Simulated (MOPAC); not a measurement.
**Excited-state calculation of AlH5O**

The run: excited-state calculation of AlH5O (Al(H2O)H3). Method and program: MNDOD, closed shell, COSMO solvent dichloromethane (MOPAC 23.2.5).

The geometry comes from this level: GFN2-xTB.

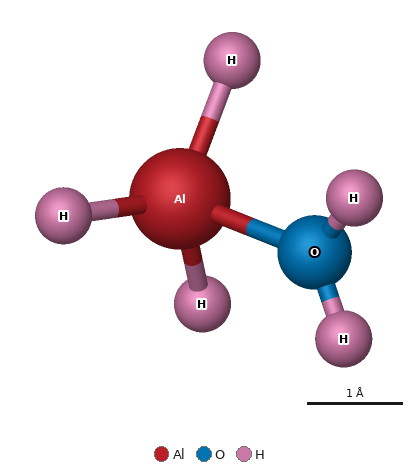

The input geometry (ball-and-stick view, seen at a tilt). Sticks mark near contacts.

### The input (run.mop)
```
MNDOD RELSCF=0.01 CISDT N**2=2.028 1SCF C.I.=(5,4) MECI EPS=8.93 THREADS=1 AUX(PRECISION=6)
Al(H2O)H3

Al     0.038170 1    -0.063310 1    -0.878000 1
O     -0.024940 1     0.038110 1     1.009060 1
H     -0.734700 1    -0.319470 1     1.555830 1
H      0.587960 1     0.568180 1     1.531290 1
H      1.607200 1    -0.040110 1    -0.978390 1
H     -0.735740 1     1.245780 1    -1.269530 1
H     -0.737950 1    -1.429180 1    -0.970260 1
```

Machine: 1 thread of Intel Xeon (Sapphire Rapids), 128 GiB of memory available, shared host.

Run as:
```bash
mopac run.mop
```

### Log
```
MOPAC v23.2.5
MNDOD CALCULATION RESULTS

 *  MNDOD      - The MNDOD Hamiltonian to be used
 *  CISDT      - C.I. USES 1, 2 AND 3 ELECTRON EXCITATIONS
 *  C.I.=(N,M) - 4 DOUBLY FILLED LEVELS USED IN A C.I. INVOLVING 5 M.O.'S
 *  EPS=8.93   - USE COSMO IMPLICIT SOLVATION MODEL
 *  N**2=2.028 - USED IN COSMO-CI
 *  1SCF       - DO 1 SCF AND THEN STOP
 *  THREADS=1  - MULTI-THREADING NOT USED
 *  RELSCF     - DEFAULT SCF CRITERION MULTIPLIED BY 0.0100
 *              (DEFAULT SCF CRITERION = 0.00010)
 *  AUX        - OUTPUT AUXILIARY INFORMATION
 *  MECI       - M.E.C.I. WORKING TO BE PRINTED
MNDOD RELSCF=0.01 CISDT N**2=2.028 1SCF C.I.=(5,4) MECI EPS=8.93 THREADS=1 AUX(PRECISION=6)
 Al(H2O)H3

   ATOM   CHEMICAL          X               Y               Z
  NUMBER   SYMBOL      (ANGSTROMS)     (ANGSTROMS)     (ANGSTROMS)

     1      Al          0.03817000  *  -0.06331000  *  -0.87800000  *
     2       O         -0.02494000  *   0.03811000  *   1.00906000  *
     3       H         -0.73470000  *  -0.31947000  *   1.55583000  *
     4       H          0.58796000  *   0.56818000  *   1.53129000  *
     5       H          1.60720000  *  -0.04011000  *  -0.97839000  *
     6       H         -0.73574000  *   1.24578000  *  -1.26953000  *
     7       H         -0.73795000  *  -1.42918000  *  -0.97026000  *

          CARTESIAN COORDINATES

    NO.       ATOM           X           Y           Z

     1        Al          0.0382     -0.0633     -0.8780
     2         O         -0.0249      0.0381      1.0091
     3         H         -0.7347     -0.3195      1.5558
     4         H          0.5880      0.5682      1.5313
     5         H          1.6072     -0.0401     -0.9784
     6         H         -0.7357      1.2458     -1.2695
     7         H         -0.7380     -1.4292     -0.9703

           Empirical Formula: H5 O Al  =     7 atoms

      MOLECULAR POINT GROUP   :   Cs

      RHF CALCULATION, NO. OF DOUBLY OCCUPIED LEVELS = 7

  SCF CRITERION =    0.1000E-05

 -------------------------------------------------------------------------------
 MNDOD RELSCF=0.01 CISDT N**2=2.028 1SCF C.I.=(5,4) MECI EPS=8.93 THREADS=1 AUX(PRECISION=6)
 Al(H2O)H3

     1SCF WAS SPECIFIED, SO BFGS WAS NOT USED
     SCF FIELD WAS ACHIEVED

                              MNDOD CALCULATION

          FINAL HEAT OF FORMATION =        -51.16697 KCAL/MOL =    -214.08262 KJ/MOL
          VAN DER WAALS AREA      =         90.39 SQUARE ANGSTROMS

          DIELECTRIC ENERGY       =         -1.03718 EV
          COSMO AREA              =         90.39 SQUARE ANGSTROMS
          COSMO VOLUME            =         74.83 CUBIC ANGSTROMS

          IONIZATION POTENTIAL    =         11.546772 EV          STATE:   1 SINGLET A'
          HOMO LUMO ENERGIES (EV) =        -11.547  1.891
          NO. OF FILLED LEVELS    =          7
          MOLECULAR WEIGHT        =         48.0204         POINT GROUP:  Cs

          MOLECULAR DIMENSIONS (Angstroms)

            Atom       Atom       Distance
            H     7    H     4     3.46486
            H     3    H     5     3.37464
            H     5    H     6     2.27534

          SCF CALCULATIONS        =          2

          WALL-CLOCK TIME         =      0.012 SECONDS
          COMPUTATION TIME        =      0.008 SECONDS

   ATOM   CHEMICAL          X               Y               Z
  NUMBER   SYMBOL      (ANGSTROMS)     (ANGSTROMS)     (ANGSTROMS)

     1      Al          0.03817000  *  -0.06331000  *  -0.87800000  *
     2       O         -0.02494000  *   0.03811000  *   1.00906000  *
     3       H         -0.73470000  *  -0.31947000  *   1.55583000  *
     4       H          0.58796000  *   0.56818000  *   1.53129000  *
     5       H          1.60720000  *  -0.04011000  *  -0.97839000  *
     6       H         -0.73574000  *   1.24578000  *  -1.26953000  *
     7       H         -0.73795000  *  -1.42918000  *  -0.97026000  *

                             CARTESIAN COORDINATES

   1   Al        0.038170000    -0.063310000    -0.878000000
   2    O       -0.024940000     0.038110000     1.009060000
   3    H       -0.734700000    -0.319470000     1.555830000
   4    H        0.587960000     0.568180000     1.531290000
   5    H        1.607200000    -0.040110000    -0.978390000
   6    H       -0.735740000     1.245780000    -1.269530000
   7    H       -0.737950000    -1.429180000    -0.970260000

           Empirical Formula: H5 O Al  =     7 atoms

      MOLECULAR POINT GROUP   :   Cs

                  EIGENVALUES
 -43.19908 -21.03017 -18.49619 -14.89935 -13.70174 -11.72149 -11.54677   1.89146
   2.73433   3.09134   3.23701   4.78628   5.59065  13.51816  13.53832  14.46721
  14.52484  14.53973

              NET ATOMIC CHARGES AND DIPOLE CONTRIBUTIONS

  ATOM NO.   TYPE          CHARGE      No. of ELECS.   s-Pop       p-Pop       d-Pop
    1         Al           0.702391        2.2976     0.78515     1.29442     0.21804
    2          O          -0.187804        6.1878     1.64725     4.54055
    3          H           0.303663        0.6963     0.69634
    4          H           0.301255        0.6987     0.69875
    5          H          -0.370408        1.3704     1.37041
    6          H          -0.378666        1.3787     1.37867
    7          H          -0.370430        1.3704     1.37043
 DIPOLE           X         Y         Z       TOTAL
 POINT-CHG.    -0.278     0.457     6.388     6.411
 HYBRID        -0.057     0.103     0.164     0.202
 SUM           -0.334     0.560     6.552     6.585

          ATOMIC ORBITAL ELECTRON POPULATIONS

     Atom    s        px        py        pz      x^2-y^2     xz        z^2       yz        xy
    1 Al   0.78515   0.51851   0.51342   0.26249   0.03762   0.03120   0.07322   0.03940   0.03660
    2  O   1.64725   1.43038   1.69990   1.41027
    3  H   0.69634
    4  H   0.69875
    5  H   1.37041
    6  H   1.37867
    7  H   1.37043

          MULTI-ELECTRON CONFIGURATION INTERACTION CALCULATION

          COMPONENT OF SPIN  =  0.0

           NO OF CONFIGURATIONS CONSIDERED = 25

 CONFIGURATIONS CONSIDERED IN C.I.
 M.O. NUMBER :         4   5   6   7   8
          ENERGY

              1        1   1   1   1   0
          0.0000       1   1   1   1   0

              2        1   1   1   1   0
          7.1243       1   1   1   0   1

              3        1   1   1   1   0
          7.2318       1   1   0   1   1

              4        1   1   1   1   0
          9.1181       1   0   1   1   1

              5        1   1   1   1   0
         10.7587       0   1   1   1   1

              6        1   1   1   0   1
          7.1243       1   1   1   1   0

              7        1   1   1   0   1
         17.0168       1   1   1   0   1

              8        1   1   1   0   1
         15.3457       1   1   0   1   1

              9        1   1   1   0   1
         17.9191       1   0   1   1   1

             10        1   1   1   0   1
         18.8971       0   1   1   1   1

             11        1   1   0   1   1
          7.2318       1   1   1   1   0

             12        1   1   0   1   1
         15.3457       1   1   1   0   1

             13        1   1   0   1   1
         17.3301       1   1   0   1   1

             14        1   1   0   1   1
         17.9547       1   0   1   1   1

             15        1   1   0   1   1
         18.4627       0   1   1   1   1

             16        1   0   1   1   1
          9.1181       1   1   1   1   0

             17        1   0   1   1   1
         17.9191       1   1   1   0   1

             18        1   0   1   1   1
         17.9547       1   1   0   1   1

             19        1   0   1   1   1
         19.7222       1   0   1   1   1

             20        1   0   1   1   1
         20.7182       0   1   1   1   1

             21        0   1   1   1   1
         10.7587       1   1   1   1   0

             22        0   1   1   1   1
         18.8971       1   1   1   0   1

             23        0   1   1   1   1
         18.4627       1   1   0   1   1

             24        0   1   1   1   1
         20.7182       1   0   1   1   1

             25        0   1   1   1   1
         30.1858       0   1   1   1   1

  STATE       ENERGY (EV)        Q.N.  SPIN   SYMMETRY              POLARIZATION
         ABSOLUTE     RELATIVE                                X           Y           Z

    1+   -0.008971    0.000000     1+  SINGLET     A'
    2     6.764493    6.773463     1   TRIPLET     A'
    3     6.848418    6.857389     1   TRIPLET     A"
    4     7.089733    7.098703     2   SINGLET     A'        0.0230      0.0560      0.0025
    5     7.196815    7.205785     1   SINGLET     A"        0.0712      0.0314      0.0000
    6     8.782912    8.791883     2   TRIPLET     A'
    7     9.243245    9.252215     3   SINGLET     A'        0.0009      0.0025      0.2419
    8    10.120995   10.129966     3   TRIPLET     A'
    9    10.382813   10.391783     4   SINGLET     A'        0.0005      0.0012      0.0007
   10    14.028088   14.037059     2   TRIPLET     A"
   11    14.492855   14.501826     5   SINGLET     A'
   12    14.665912   14.674883     2   SINGLET     A"
   13    15.983504   15.992475     4   TRIPLET     A'
   14    16.042608   16.051579     3   TRIPLET     A"
   15    16.266152   16.275123     6   SINGLET     A'        0.0000      0.0000      0.0001
   16    17.777064   17.786035     5   TRIPLET     A'
   17    17.967735   17.976705     1   SINGLET     ????
   19    18.041000   18.049971     2   SINGLET     ????
   20    20.087004   20.095974     7   SINGLET     A'        0.0001      0.0001      0.0000
   21    20.229125   20.238095     6   TRIPLET     A'
   22    20.385788   20.394759     3   SINGLET     A"        0.0006      0.0003      0.0000
   23    20.898159   20.907130     8   SINGLET     A'        0.0001      0.0000      0.0015
   24    20.771750   20.780720     9   SINGLET     A'        0.0001      0.0002      0.0007
   25    29.106558   29.115529    10   SINGLET     A'
           The "+" symbol indicates the root used.

 *                    *
 * JOB ENDED NORMALLY *
 *                    *

 TOTAL JOB TIME:             0.02 SECONDS

 == MOPAC DONE ==
```

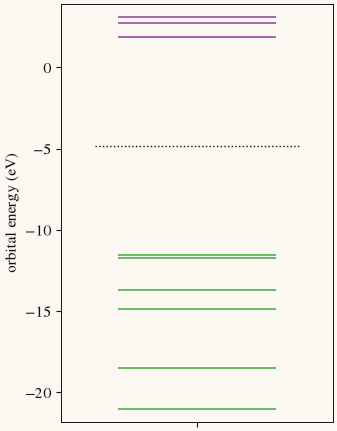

Orbital energies near the frontier; the dotted line parts filled from empty levels, and levels within 0.02 eV of each other stand side by side. Highest filled −11.55 eV, lowest empty 1.89 eV, 13.44 eV apart.

### Summary

```csv
quantity,value
outcome,converged
heat of formation,−51.17 kcal/mol
basis functions,18
HOMO,−11.55 eV
LUMO,1.89 eV
dipole moment,6.58 D
peak memory,0.12 GiB
```

Settings chosen away from the usual ones: relscf. MOPAC's energies along a path are heats of formation.
